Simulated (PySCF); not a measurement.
Input

```
{"job": {"kind": "uv", "xc": "PBE0", "basis": "def2-SVPD", "nstates": 8, "ntriplets": 3}, "charge": 0, "multiplicity": 1}
C      2.560926    -0.221304    -0.675188
C      1.216636    -0.085424    -0.040670
C      0.367215    -1.087406     0.150287
C     -0.979807    -0.954014     0.788926
C     -1.901119    -0.045114    -0.039249
Si    -1.211524     1.722300    -0.111673
S      0.848891     1.579368     0.486242
H      2.606096     0.375978    -1.585200
H      3.328172     0.152812     0.000885
H      2.771408    -1.260240    -0.917964
H      0.650739    -2.071014    -0.198560
H     -0.867425    -0.521374     1.788835
H     -1.432222    -1.941274     0.898824
H     -1.999718    -0.461806    -1.043012
H     -2.898112    -0.047217     0.401534
H     -1.805865     2.615396     0.873767
H     -1.261287     2.262361    -1.468346
```

Command:

```sh
OMP_NUM_THREADS=1 python probes_run.py task.json out
```

Geometry: GFN2-xTB.

All numbers below come from PBE0/def2-SVPD, SCF density, gas phase in PySCF.

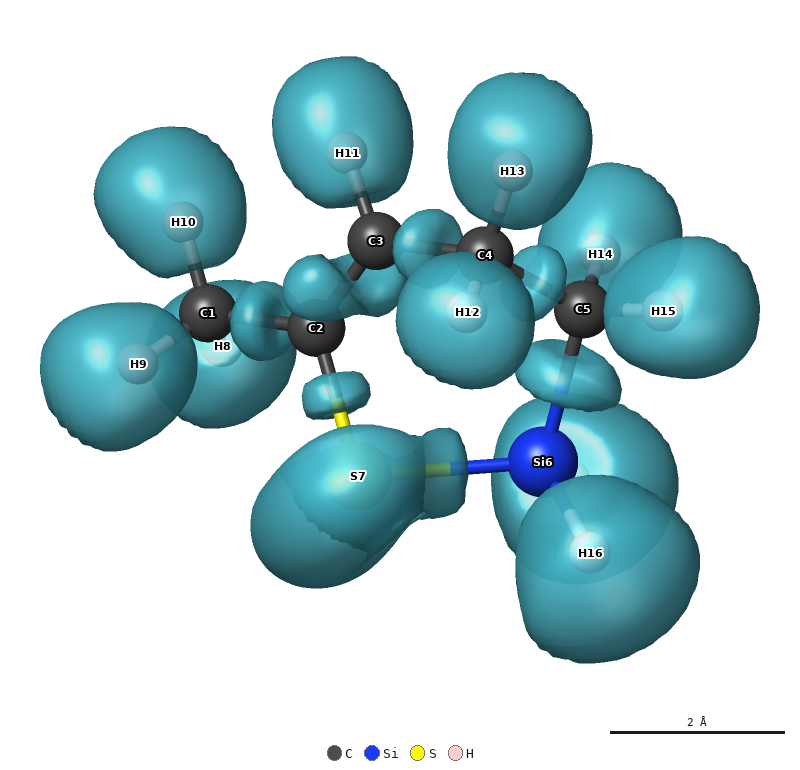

C5H10SSi (SMILES CC1=CCC[SiH2]S1). Isosurface of the electron localisation function at 0.8 (cyan), seen at a tilt. Core shells and regions of very low density are left out.

Identify the bonds, lone pairs and shells in this picture.

Answer. The ELF exceeds this value in four regions between bonded C–C atoms (shared pairs), one region between bonded C–S atoms (shared pairs), one region between bonded C–Si atoms (shared pairs), ten regions around hydrogen nuclei and one region on S in which the atom's valence shell and bonds are merged. Along the contacts the grid gives the following. C–C (1.33 Å): the ELF peaks at about 0.90 between the atoms (a short, multiple covalent bond). C–S (1.78 Å): the ELF peaks at about 0.90 between the atoms: a covalent bond.

Timing: the TDDFT PBE0/def2-SVPD run behind this (17 atoms in its input) took 98 s on one thread of Arm Neoverse N1, with a peak memory of 1 GiB. The host was shared with other jobs, which can slow a run.
